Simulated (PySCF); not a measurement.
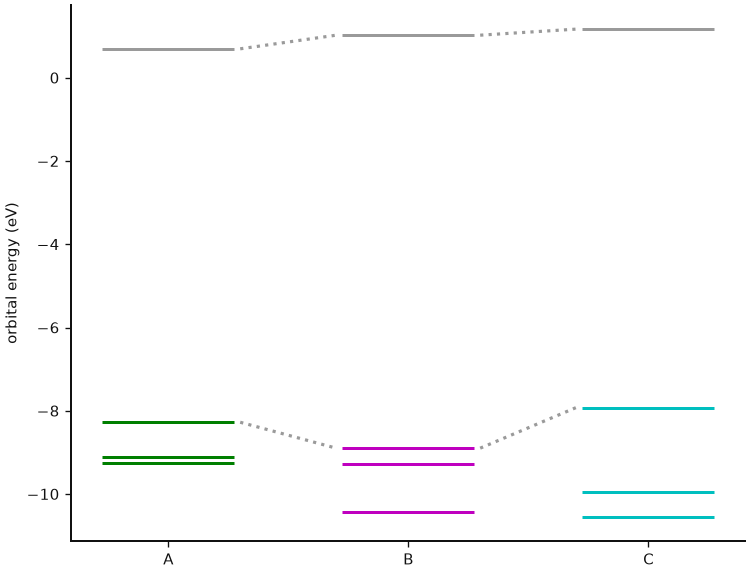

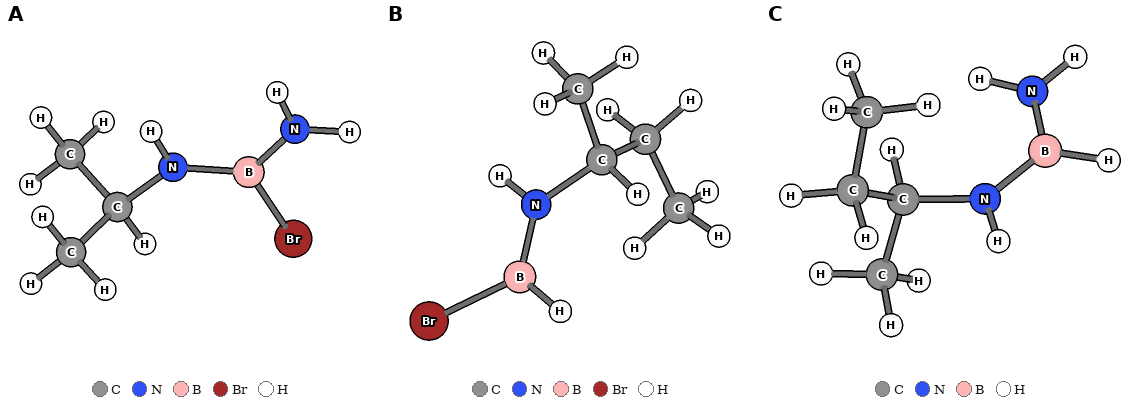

Related molecules: A is C₃H₁₀BBrN₂, SMILES CC(C)NB(N)Br; B is C₄H₁₁BBrN, SMILES CC[C@@H](C)NBBr; C is C₄H₁₃BN₂, SMILES CC[C@H](C)NBN. Frontier orbital energies, CAM-B3LYP/def2-SVPD, PySCF 2.14.0, at a GFN2-xTB geometry (no frequency check); drawn are at most three filled levels and, in grey, the LUMO with any level within 0.03 eV of it; dotted lines join the HOMOs and the LUMOs.

> What does the change do to the frontier levels?

From A to B the HOMO falls by 0.62 eV and the LUMO rises by 0.33 eV, so the separation goes from 8.97 to 9.92 eV. From A to C the HOMO rises by 0.35 eV and the LUMO rises by 0.47 eV, so the separation goes from 8.97 to 9.09 eV.

Limits of at least one run: empty levels above zero depend strongly on the basis; one conformer of a flexible molecule; spin-orbit coupling is left out, and with Br it can shift these levels and split any degenerate set; the tight-binding geometry is rougher than a DFT one and adds to the error.

Run times: 3 timed runs behind this (TDDFT CAM-B3LYP/def2-SVPD; inputs of 17 to 20 atoms) took 68 to 88 s of wall time each, on one thread of Arm Neoverse V2. The hosts were shared with other jobs.
